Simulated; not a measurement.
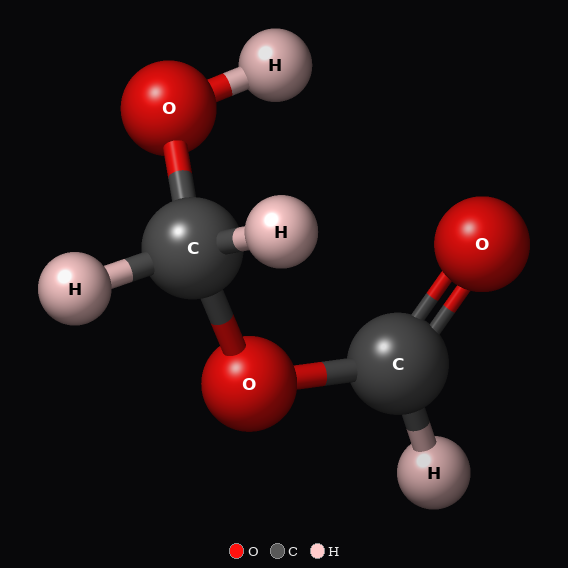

The picture shows the input geometry.

The calculation was set up as follows.

```yaml
crystal:
  periodic: [false, false, false]
  atoms:
    - {symbol: O, position_ang: [0.688045, 0.646453, 1.435400]}
    - {symbol: C, position_ang: [1.173758, 0.687683, 0.337570]}
    - {symbol: O, position_ang: [0.681964, 0.099241, -0.743904]}
    - {symbol: C, position_ang: [-0.519131, -0.669333, -0.510506]}
    - {symbol: O, position_ang: [-1.585380, 0.114318, -0.152084]}
    - {symbol: H, position_ang: [2.097585, 1.228247, 0.088409]}
    - {symbol: H, position_ang: [-0.736542, -1.128972, -1.471716]}
    - {symbol: H, position_ang: [-0.275952, -1.425180, 0.242737]}
    - {symbol: H, position_ang: [-1.435747, 0.401243, 0.756894]}
basis:
  gaussian: {orbitals: "6-31G*"}
hamiltonian: {xc: {name: r2SCAN}, dispersion: rvv10}
md: {timestep: 0.5 fs, n_steps: 50, ensemble: nve, temperature: 1000, initial_velocities: maxwell_boltzmann, seed: 335}
```

Command:

```sh
dft run in.yaml --threads 2 --pin off --events-out ev --progress --plain --max-ram 4352MiB
```

Output (its end):

```
mean field -8273.50165400 eV, -304.0455778036 hartree, gradient 1.2e-5 eV, S^2 0.000000; 1 other end points of the search recorded, 0 dependent functions left out
the calculation of the forces begins
reference -8273.50165918 eV, -304.0455779939 hartree; 20, 20 occupied and 63, 63 virtual orbitals, 915 factors
md step    50: t =    25.00 fs  T =   498.5 K  F+E_penalty+E_count = -8273.50165400 eV  E_kin = 0.451096 eV  conserved = -8273.05055751 eV  (30 SCF iters)
Total energy: -8273.50165918 eV, -304.0455779939 hartree
Atom 0 at     0.617211     0.687516     1.399699 Å, force    -0.463833     0.437480    -0.155735 eV/Å
Atom 1 at     1.212050     0.621470     0.333508 Å, force     1.132385    -0.992049     2.123077 eV/Å
Atom 2 at     0.723176     0.151891    -0.784765 Å, force    -0.508761     0.145268    -0.954299 eV/Å
Atom 3 at    -0.505596    -0.635151    -0.531827 Å, force     0.060616     0.415303     2.327049 eV/Å
Atom 4 at    -1.630311     0.078003    -0.082775 Å, force     1.350260    -0.076091    -0.040967 eV/Å
Atom 5 at     2.320303     0.646937     0.383155 Å, force    -0.146035     0.760893    -0.861188 eV/Å
Atom 6 at    -0.606008    -1.184658    -1.429011 Å, force    -0.942141    -0.154108    -1.235999 eV/Å
Atom 7 at    -0.156639    -1.323144     0.254480 Å, force    -0.210086    -0.086846    -0.038758 eV/Å
Atom 8 at    -1.342558     0.406858     0.825286 Å, force    -0.272405    -0.449850    -1.163180 eV/Å
Dipole moment:     0.277913    -0.244367    -0.107598 e Å
```

The run converged.

Time and hardware: a run of the calculation behind this (9 atoms in its input) took 4.5 min of wall time on 2 threads of Intel Xeon Platinum 8259CL. The host was shared with other jobs. The program was a development build.
